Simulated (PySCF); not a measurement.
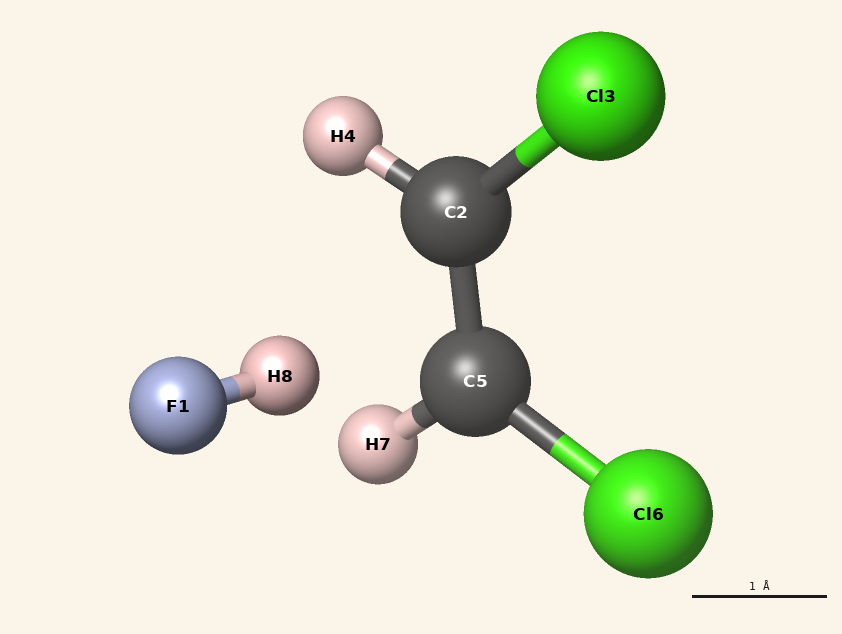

Numbered structure. Computed geometry: PBE0-D4/def2-TZVP optimisation. No frequency run is at hand to confirm it as a minimum.

Estimate the angles Cl3–C2–C5, H4–C2–C5, Cl3–C2–H4.

```json
{"angle": "Cl3–C2–C5", "degrees": "124.8"}
{"angle": "H4–C2–C5", "degrees": "120.2"}
{"angle": "Cl3–C2–H4", "degrees": "115.0"}
```

Timing: the PBE0-D4/def2-TZVP run behind this (8 atoms in its input) took 4.8 min of wall time on 4 threads of Arm Neoverse V2. The host was shared with other jobs.
